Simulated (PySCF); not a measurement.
## Excited-state calculation of C3H12AlNSi2

The run: excited-state calculation of C3H12AlNSi2, SMILES [AlH2][N]([SiH3])[SiH2]C1CC1. Method and program: TDDFT CAM-B3LYP/def2-SVPD, vertical, gas phase, core orbitals frozen in the response (PySCF 2.14.0).

The geometry comes from this level: GFN2-xTB. It belongs to a series of runs on one base structure; here: H on Si replaced by cPr.

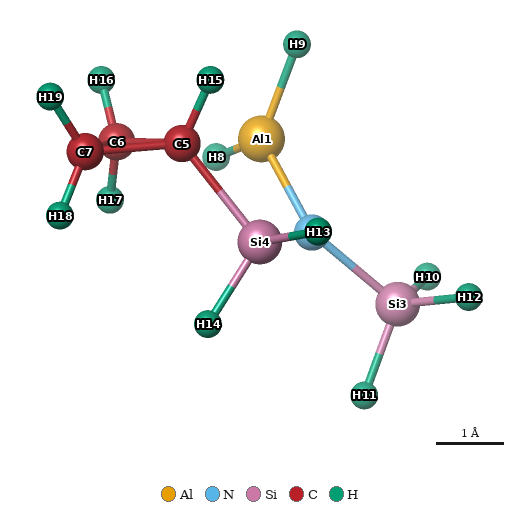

**Figure 1.** The structure (ball-and-stick view, seen at an oblique angle; atoms are numbered from 1 in the order of the input). Sticks mark near contacts. Bond lengths as drawn: Al–H 1.55 Å, Al–N 1.84 Å, C–C 1.49 to 1.52 Å, C–H 1.08 to 1.09 Å, C–Si 1.90 Å, H–Si 1.46 to 1.47 Å and N–Si 1.73 to 1.74 Å.

**Input file**
```
{"job": {"kind": "uv", "xc": "CAM-B3LYP", "basis": "def2-SVPD", "nstates": 8, "ntriplets": 3}, "charge": 0, "multiplicity": 1}
Al     0.489055     0.734983    -1.411916
N      1.366174    -0.005341     0.031335
Si     3.036297    -0.442441     0.256988
Si     0.213609    -0.229531     1.300681
C     -1.316776     0.522469     0.471187
C     -1.776154    -0.094794    -0.843121
C     -2.614178    -0.202330     0.393868
H      0.473338    -0.043405    -2.750892
H      0.314367     2.274381    -1.454425
H      3.722204    -0.099104    -0.990432
H      3.123830    -1.877464     0.548926
H      3.574592     0.304055     1.399120
H      0.509912     0.501129     2.537299
H     -0.038851    -1.645441     1.612249
H     -1.404508     1.603001     0.533598
H     -2.151619     0.532343    -1.646133
H     -1.312802    -1.014711    -1.190128
H     -2.682285    -1.170413     0.869068
H     -3.536008     0.361865     0.431416
```

The first line tells a small driver script what to run in PySCF; the rest is the geometry in Å.

Launched with:
```bash
OMP_NUM_THREADS=1 python <driver script> task.json out
```

**The program's output**
```
coarse grid: 16632 points
cycle   1  E = -997.0518439359  dE =  7.796e-01  |g| = 5.773e-01  |ddm| = 6.207e+00
cycle   2  E = -997.0076560416  dE =  4.419e-02  |g| = 7.371e-01  |ddm| = 2.023e+00
cycle   3  E = -997.1308815527  dE = -1.232e-01  |g| = 6.785e-02  |ddm| = 1.087e+00
cycle   4  E = -997.1319806322  dE = -1.099e-03  |g| = 2.583e-02  |ddm| = 1.893e-01
cycle   5  E = -997.1321510833  dE = -1.705e-04  |g| = 6.024e-03  |ddm| = 5.200e-02
cycle   6  E = -997.1321607230  dE = -9.640e-06  |g| = 8.441e-04  |ddm| = 1.307e-02
final grid: 144824 points
cycle   7  E = -997.2702706960  dE = -2.694e-05  |g| = 3.463e-03  |ddm| = 7.987e-02
cycle   8  E = -997.2702703309  dE =  3.651e-07  |g| = 3.853e-03  |ddm| = 1.266e-02
cycle   9  E = -997.2702738642  dE = -3.533e-06  |g| = 3.992e-04  |ddm| = 5.247e-03
cycle  10  E = -997.2702738921  dE = -2.784e-08  |g| = 2.074e-04  |ddm| = 8.623e-04
cycle  11  E = -997.2702739028  dE = -1.070e-08  |g| = 3.379e-05  |ddm| = 3.932e-04
cycle  12  E = -997.2702739031  dE = -3.517e-10  |g| = 7.587e-06  |ddm| = 8.138e-05
```

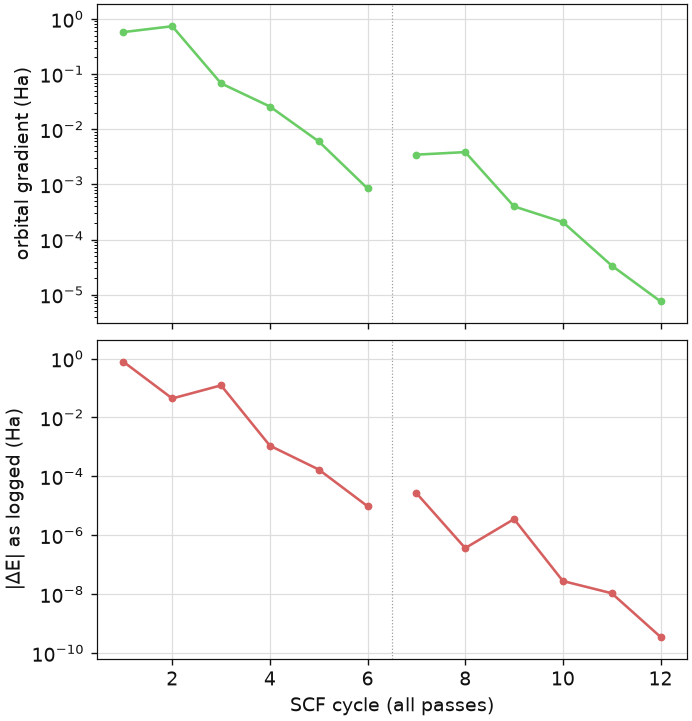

**Figure 2.** Convergence of the self-consistent field: orbital gradient and size of the energy change against the SCF cycle. The dotted line marks the change from a coarse to the final integration grid. The first 6 cycles use a coarse grid, the final grid takes over at cycle 7, and the field converges after 12 cycles in all.

```
converged SCF energy = -997.2702739031

Static polarisability (au): isotropic 114.893, principal 98.895 115.412 130.371

Singlet excitations
state   eV       nm        f      main configurations
  1   5.6945    217.7   0.00200   H->L 0.90
  2   6.3193    196.2   0.01679   H->L+1 0.35, H->L+2 0.28, H->L+4 0.12
  3   6.3872    194.1   0.00694   H->L+2 0.46, H->L+3 0.22, H->L+1 0.21
  4   6.9505    178.4   0.01358   H->L+3 0.33, H->L+1 0.23, H-1->L 0.22
  5   7.1378    173.7   0.01328   H-1->L 0.41, H->L+3 0.14, H->L+2 0.12
  6   7.3531    168.6   0.02914   H->L+5 0.61, H->L+4 0.12
  7   7.4117    167.3   0.01089   H->L+4 0.28, H->L+5 0.17, H->L+6 0.16
  8   7.4223    167.0   0.01214   H-2->L 0.73

Triplet excitations (Tamm-Dancoff, eV): 5.4355 5.9827 6.2301
```

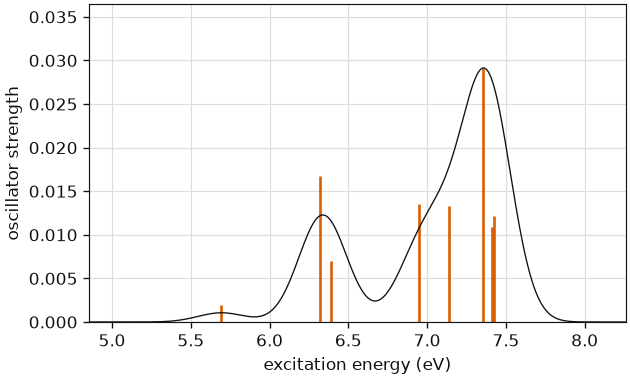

**Figure 3.** Computed excitations as sticks (degenerate states added up, dark ones marked on the axis), with a Gaussian envelope of 0.35 eV full width at half maximum, scaled to the tallest. Of the 8 states the lowest lies at 5.69 eV (f = 0.002); the strongest line is at 7.35 eV, or 169 nm (f = 0.029).

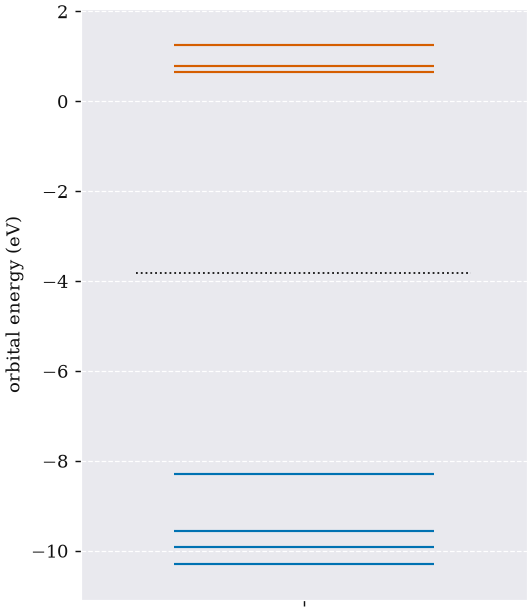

**Figure 4.** Orbital energies near the frontier; the dotted line parts filled from empty levels, and levels within 0.02 eV of each other stand side by side. Highest filled −8.29 eV, lowest empty 0.64 eV, 8.93 eV apart.

**Key numbers**

| quantity | value |
| --- | --- |
| outcome | converged |
| total energy | −997.270274 hartree |
| HOMO | −8.29 eV |
| LUMO | 0.64 eV |
| dipole moment | 2.92 D |
| mean polarisability | 114.89 a.u. |
| lowest singlet excitation | 5.69 eV |
| hardware | 1 CPU thread, shared host |
| wall time | 2 min |
| peak memory | 1.3 GiB |

Hardware: one thread of Arm Neoverse N1. The machine was shared with other jobs.
